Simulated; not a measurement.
# Settings and their price: twisted 2H-WTe2 bilayer, 38.21° (42 atoms)

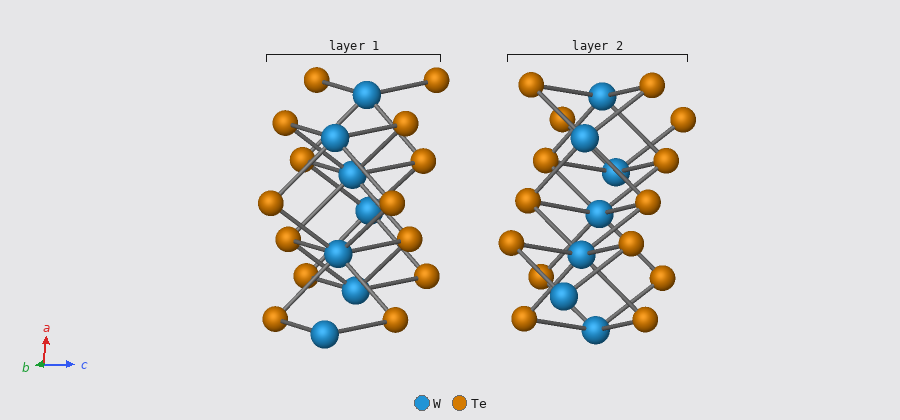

The cell (tungsten blue, tellurium orange).

The cell holds 42 atoms: 14 W and 28 Te. Cell: a = 9.313 Å, b = 9.313 Å, c = 24.910 Å, α = 90.0°, β = 90.0°, γ = 120.0°. It derives from Te2W (2H-WTe2). 2H-WTe2 (a = 3.52 Å) under 2H-WTe2 (a = 3.52 Å), bilayer, commensurate cell of 7 unit cells a layer, twist 38.21 deg; facing planes 3.67 Å apart; 14 Å of vacuum; layers as built, displaced by a Gaussian of 0.01 Å. Regions: layer 1, 21 atoms (7 W and 14 Te); layer 2, 21 atoms (7 W and 14 Te). Vacuum lies along c.

Geometry: as built.

Reference run: Kohn-Sham DFT, PBE+D3(BJ), PAW (set soft_2, large core), plane waves, cutoff 420 eV, k-mesh 2×2×1, gaussian smearing of 0.025 eV.

- r.m.s. force component: 0.2052 eV/Å
- gap (highest filled to lowest empty level): 1.418 eV
- SCF cycles: 15
- time: 84 s on 4 threads of Arm Neoverse V2, shared host

Variants, in no order:
A. isolated slab (cell lengthened by the program)
B. support functions low
C. dispersion off
D. functional revPBE+D3(BJ)
E. cutoff 350 eV

**Question.** Rank the variants by how far their forces lie from the reference's, least first.

A, E, B, D, C.

| variant | Δ force, r.m.s. (meV/Å) | share of r.m.s. force (%) |
| --- | --- | --- |
| A. isolated slab (cell lengthened by the program) | 0.229 | 0.112 |
| E. cutoff 350 eV | 1.13 | 0.553 |
| B. support functions low | 3.24 | 1.58 |
| D. functional revPBE+D3(BJ) | 27.5 | 13.4 |
| C. dispersion off | 51.9 | 25.3 |

[Hosts, paths, dates, database ids (printed as entryN), source tags and the programs' standing remarks are cut or masked in the printed files.]
